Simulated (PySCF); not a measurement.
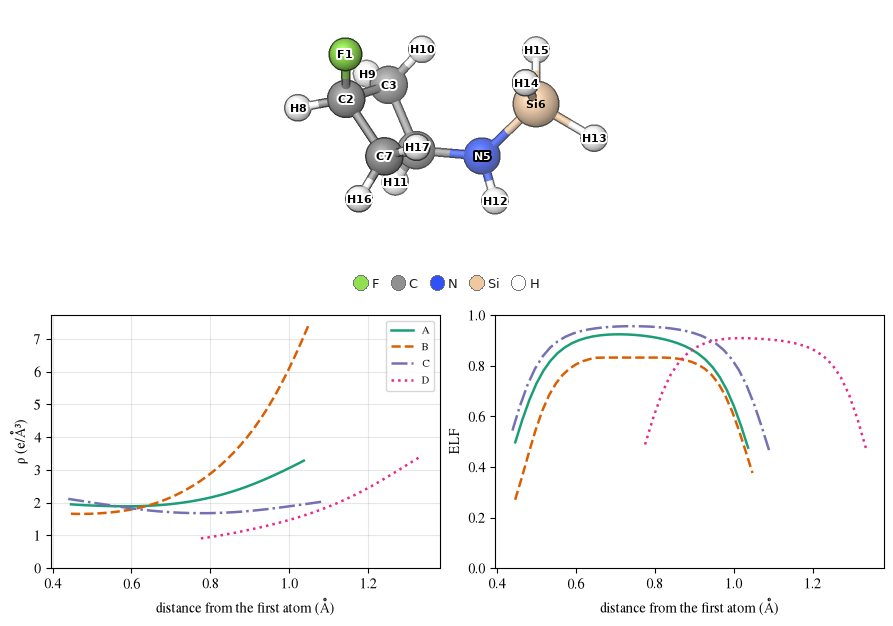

Figure 1: C4H10FNSi. Electron density and ELF along straight lines between neighbouring atoms. The curves leave out the atomic cores. The structure is drawn too.

Geometry: GFN2-xTB.

Theory: PBE0/pcSseg-1, SCF density, gas phase, non-relativistic (PySCF).

The calculation's input:

```
{"job": {"kind": "nmr", "xc": "PBE0", "basis": "pcSseg-1"}, "charge": 0, "multiplicity": 1}
F     -0.888321    -0.021729     2.863665
C     -1.366125     0.268811     1.608300
C     -0.462648     1.175030     0.769049
C     -0.592544     0.183438    -0.401168
N      0.602118    -0.167881    -1.104226
Si     2.184951    -0.332286    -0.440882
C     -1.204673    -0.852501     0.580598
H     -2.389500     0.628624     1.745015
H     -0.809011     2.189925     0.593422
H      0.544604     1.197410     1.172923
H     -1.343256     0.524114    -1.122971
H      0.394935    -0.725854    -1.917786
H      2.943320    -0.955316    -1.522457
H      2.258385    -1.163289     0.768830
H      2.695177     1.005493    -0.125485
H     -2.111471    -1.363923     0.267068
H     -0.462937    -1.578035     0.905657
```

Command:

```sh
OMP_NUM_THREADS=1 python probes_run.py task.json out
```

**Which curve belongs to which contact (C–C, C–F, C–N and Si–N)? The first atom named is at distance zero.**

Curve A: C–N (1.43 Å): ρ is about 2 e/Å³ halfway; the ELF peaks at about 0.90 between the atoms: a covalent bond. Curve B: C–F (1.37 Å): the density is about 2.1 e/Å³ at the midpoint, with its minimum of 1.7 e/Å³ about 0.5 Å from C; the ELF peaks at about 0.85 between the atoms, as expected for a polar covalent bond. Curve C: C–C (1.53 Å): ρ at the midpoint is about 1.7 e/Å³; the ELF peaks at about 0.95 between the atoms: localised, covalent bonding. Curve D: Si–N (1.72 Å): the density is about 1.1 e/Å³ at the midpoint; the ELF peaks at about 0.90 between the atoms (a shared but strongly polarised pair).

Timing: the PBE0/pcSseg-1 NMR shielding run behind this (17 atoms in its input) took 28 s (wall time) on one thread of Arm Neoverse V2, with a peak memory of 0.81 GiB. The host was shared with other jobs, which can slow a run.
